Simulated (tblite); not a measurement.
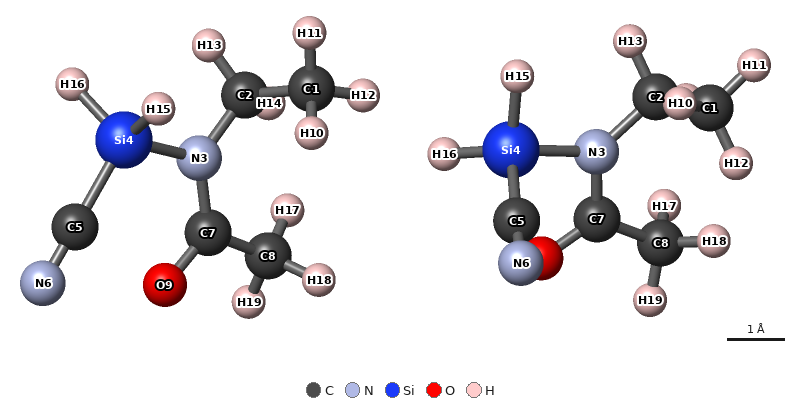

Two geometries of C5H10N2OSi, drawn at one scale. One is the start of a relaxation, the other its converged end. Style: ball-and-stick. Shown at a tilt.

Computed with tblite, GFN2-xTB geometry optimisation, gas phase. 

> Which of the two is the end point?

The right one is the relaxed one. The atom that moves furthest after the best rigid fit is N6 (1.90 Å). Largest moves by element: N 1.90 Å, H 1.60 Å, C 0.95 Å, O 0.83 Å, Si 0.52 Å. Some distances before and after: Si4–O9 2.936 → 2.393 Å, N3–C7 1.410 → 1.336 Å, Si4–C5 1.806 → 1.864 Å, C7–O9 1.270 → 1.231 Å. Among the angles between lasting bonds that change: Si4–N3–C7 117.7° → 105.2°, C2–N3–Si4 117.4° → 128.3°, C8–C7–O9 115.7° → 123.1°. Among other motions, groups turn about N3–Si4 by about 65°, C1–C2 by about 60°, C7–C8 by about 40°. After 242 geometry steps the energy has fallen by 22.5 kcal/mol.

Time and hardware: the GFN2-xTB geometry optimisation behind this (19 atoms in its input) took 3.4 s of wall time on one thread of Arm Neoverse N1, with a peak memory of 0.18 GiB. The host was shared, so the time is rough.
